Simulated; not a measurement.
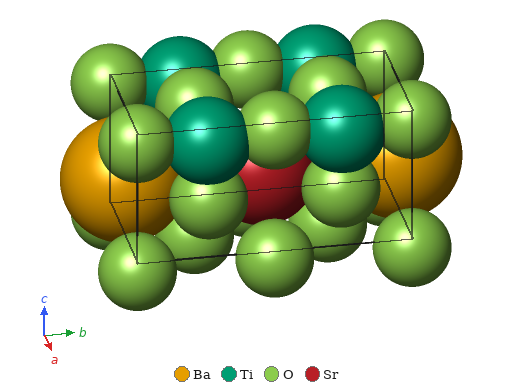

Shown here is a space-filling view of the crystal, taken from a general direction. The outline marks the conventional unit cell.

BaSrTi2O6, space group Pmm2 (No. 25), a = 3.94 Å, b = 7.88 Å, c = 4.01 Å, α = 90.00°, β = 90.00°, γ = 90.00°.

The numbers come from difference of finished runs, DFT, PBE0, plane waves, PAW, using plane-wave cutoff 420 eV.

**Is it conducting or gapped at this level?**

An insulator at this level, with a gap of 4.08 eV.

It goes back to a structure type filled with these elements by a generator (whether the compound takes this form wasn't checked). Earlier steps of the study may have refined or changed the cell and positions. The program was used for an electronic-structure calculation on it.
